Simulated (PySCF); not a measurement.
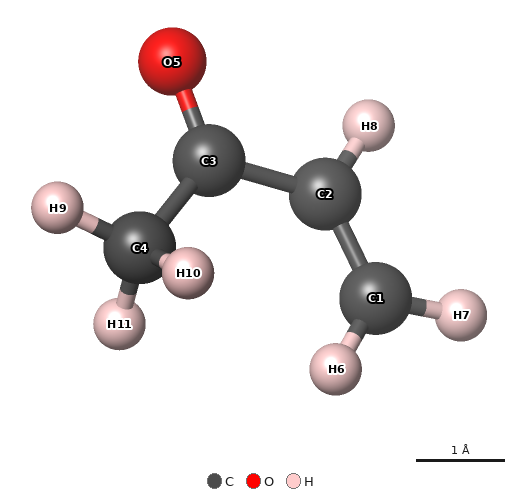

This is the input geometry for a relaxation of C4H6O. Style: ball-and-stick. Shown at a tilt.

The start comes from MMFF94s.

Computed with PBE0-D3(BJ)/def2-SVP geometry optimisation, gas phase (PySCF).

```xyz
11

C     1.4535   -0.7462   -0.3931
C     1.0594    0.4696    0.0035
C    -0.3487    0.8587    0.2888
C    -1.4491   -0.1571    0.1341
O    -0.5793    2.0127    0.6475
H     0.7682   -1.5727   -0.5450
H     2.5059   -0.9415   -0.5790
H     1.7822    1.2684    0.1428
H    -2.4073    0.3078    0.3855
H    -1.2864   -0.9955    0.8162
H    -1.4986   -0.5041   -0.9013
```

What does the optimiser find from here?

Answer. After 8 geometry steps the energy has fallen by 0.031 eV. Largest force component: 1.5 eV/Å at the start, 0.02 eV/Å at the end. H10 moves most after the best rigid fit: 0.13 Å. By element the largest moves are H 0.13 Å, O 0.04 Å, C 0.03 Å. Among the contacts that change: C3–O5 1.230 → 1.212 Å, C1–H6 1.084 → 1.094 Å, C4–H10 1.093 → 1.100 Å, C1–H7 1.086 → 1.093 Å. Among the angles between lasting bonds that change: H10–C4–H11 110.8° → 107.4°. The run took about 40 core-seconds on a shared host.

Step by step:

```tsv
step	E − E(0), eV	largest force component, eV/Å
0	0.0000	1.5110
1	-0.0067	0.6327
2	-0.0187	0.3099
3	-0.0230	0.1889
4	-0.0268	0.1337
5	-0.0283	0.0549
6	-0.0293	0.1235
7	-0.0303	0.0273
8	-0.0305	0.0204
```

The structure at the end:

```xyz
11

C     1.4568   -0.7480   -0.3667
C     1.0575    0.4720    0.0049
C    -0.3474    0.8749    0.2811
C    -1.4461   -0.1497    0.1331
O    -0.5867    2.0177    0.6062
H     0.7497   -1.5719   -0.4993
H     2.5107   -0.9696   -0.5546
H     1.7762    1.2881    0.1309
H    -2.3894    0.2944    0.4729
H    -1.2335   -1.0595    0.7140
H    -1.5480   -0.4484   -0.9224
```

The end point in the same view:

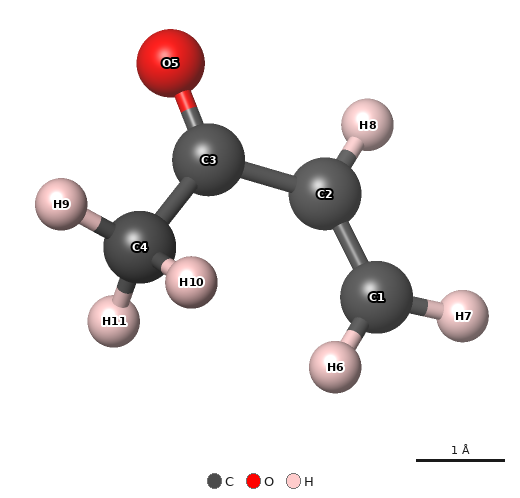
